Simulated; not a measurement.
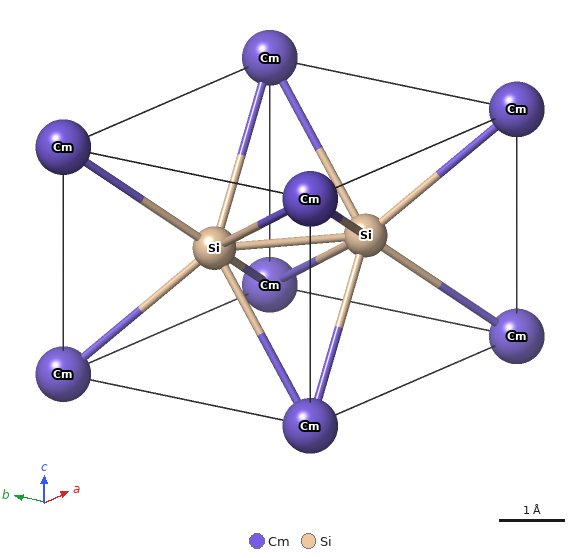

A crystal of CmSi$_{2}$ (built on the AlB2 type) (coarse preliminary run), before the relaxation. A ball-and-stick model of the cell of the calculation, seen from a free direction.

Case: volume 20.234 Å^3/atom.

All numbers below come from DFT PBE+U, scalar-relativistic, plane waves, PAW.

The input:
```yaml
crystal:
  lattice:
    - [4.0999205262, 0.0, 0.0]
    - [-2.0499602631, 3.5506353292, 0.0]
    - [0.0, 0.0, 4.1698695183]
  atoms:
    - { symbol: Cm, position: [0.0, 0.0, 0.0], spin: 7.62 }
    - { symbol: Si, position: [0.3333333333, 0.6666666667, 0.5] }
    - { symbol: Si, position: [0.6666666667, 0.3333333333, 0.5] }
basis:
  ecutwfc: 420
  ecutrho_ratio: 4
kpoints:
  mp_grid: { grid: [6, 6, 4] }
hamiltonian:
  xc: pbe
  hubbard:
    sites:
      - { species: Cm, l: f, u_eff: 4.0, starting_ns: start.occupation_matrices }
    ns_hold: { iters: 6 }
scf:
  occupations: { method: gaussian, width: 0.05 }
  lower_state_search: "off"
output:
  forces: true
  stress: true
  eigenvalues: true
  populations: true
magnetization:
  spin_polarized: true
relax:
  f_tol: 0.04
  max_steps: 40
  cell: { stress_tol: 0.4, fix: [volume] }
```

Predict the outcome.

The atoms keep their places relative to the cell (all moves are under 0.005 Å). The drawn cell changes at constant volume: a = b 4.100 → 4.111 Å (+0.3 %), c 4.170 → 4.147 Å (−0.5 %). Near-neighbour distances that change, for instance: Si2–Si3 2.367 → 2.374 Å. The space group stays P6/mmm (No. 191). The energy falls by 0.5 meV per atom in 1 accepted move (2 points after the start). All forces vanish by symmetry, so only the cell relaxes. The pressure goes from −0.89 to −0.91 GPa. The SCF was repeated once at an unchanged geometry on a basis and grid sized afresh for the cell, which shifted the energy by less than 0.05 meV per atom at most. The run may lie on a higher electronic state than the lowest, so the end point isn't shown to be the ground-state structure. The run took about 40 core-seconds on a shared host.

Final geometry:

```
Cm Si
1.0
     4.11116    0.00000    0.00000
    -2.05558    3.56037    0.00000
     0.00000    0.00000    4.14710
Cm Si
1 2
Direct
  0.00000 0.00000 0.00000
  0.33333 0.66667 0.50000
  0.66667 0.33333 0.50000
```

Limits of the set-up: the k-point mesh is coarse for a cell with partly filled bands.
